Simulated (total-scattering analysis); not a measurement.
# Who sits next to whom in liquid PbCl₂?

The sample is liquid PbCl₂ at 850 K, 72 atoms in a periodic box. The method: ab initio molecular dynamics, DFT, LDA, Gaussian and plane waves, DZVP-MOLOPT-SR basis, GTH potentials, 280 Ry, CSVR thermostat, no spin, fixed volume, run in CP2K. The density is 4.90 g/cm³. All curves are averages over 3.5 ps. That is long enough for bond lengths and angles, too short for slow changes of the network. How it was made: a classical melt of ZrO2 with the elements renamed and the cell rescaled, then run at 980 K with a minimal basis and set to 850 K at once.

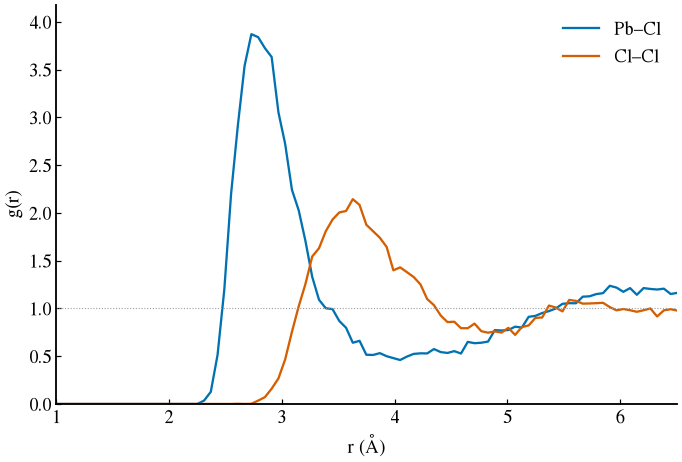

The Pb–Cl curve has its first peak at 2.73 Å and its first minimum at 4.04 Å. Counting up to there gives 6.90 Cl atoms around each Pb. Seen from Cl there are 3.45 Pb: the same bonds, shared out over 2.00 times as many atoms. g(r) doesn't fall to zero there (it stays at 0.49), so the count depends somewhat on where the shell is taken to end. Pb–Pb is left out. Cl–Cl pairs mostly aren't bonded: their first peak is the distance between second neighbours. Where g is still large at the end of a shell, the count depends much on where that end is set.

| pair a–b | first peak (Å) | end of the first shell (Å) | g there | b around a | a around b |
| --- | --- | --- | --- | --- | --- |
| Pb–Cl | 2.73 | 4.04 | 0.49 | 6.90 | 3.45 |
| Cl–Cl | 3.62 | 4.88 | 0.76 | 9.88 | 9.88 |

Unless a measurement is named, the values are calculated.

Cost of the run (CP2K, dynamics, LDA, PbCl2, 72 atoms, basis DZVP): 1.5 h of wall time on 4 MPI ranks of Arm Neoverse V2, shared host.
